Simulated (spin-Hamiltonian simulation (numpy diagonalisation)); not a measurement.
# Powder EPR of Cd⁺ at 9.8 GHz

The curve is the simulated first-derivative EPR signal of Cd⁺ (an ion with a single 5s electron) in a powder at 9.8 GHz. The parameters are chosen ones, not those of a real sample.

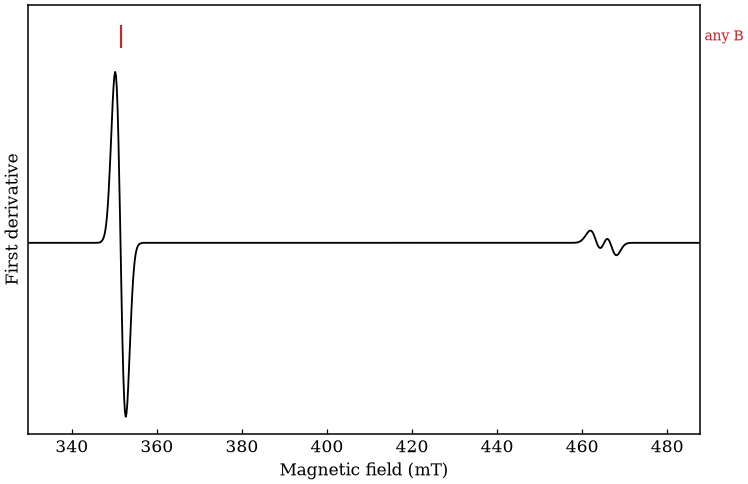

| parameter | value |
| --- | --- |
| electron spin S | 1/2 |
| g along x, y, z | 1.9920, 1.9937, 1.9913 |
| A(¹¹³Cd) along x, y, z (MHz) | −9559, −9530, −9588 |
| isotopes | natural |
| neighbouring atoms | 3 × Cl, 9.18 MHz (isotropic) and a dipolar part of 3.30 MHz to ³⁵Cl |
| microwave frequency (GHz) | 9.8 |
| line width, peak to peak (mT) | 2 |

The mark above the curve shows the computed position, which hardly depends on the direction of the field, hyperfine splitting left out. A quarter of cadmium atoms have a nuclear spin (¹¹¹Cd and ¹¹³Cd, both 1/2). The hyperfine coupling to ¹¹³Cd, 9.56 GHz, is not small beside the microwave quantum of 9.8 GHz, so its lines don't lie evenly about the field of 351.4 mT that g alone would give. Within the plot the strongest is computed at 467.6 mT for a field along z. ¹¹¹Cd, whose coupling is 4 % smaller, absorbs at 464.1 mT. The anisotropy of g shifts the field by 0.42 mT at most, less than the line width of 2 mT, so it isn't resolved. The ³⁵Cl neighbours couple by only 0.33 mT a step, under the line width of 2 mT, so they broaden the lines without splitting them.
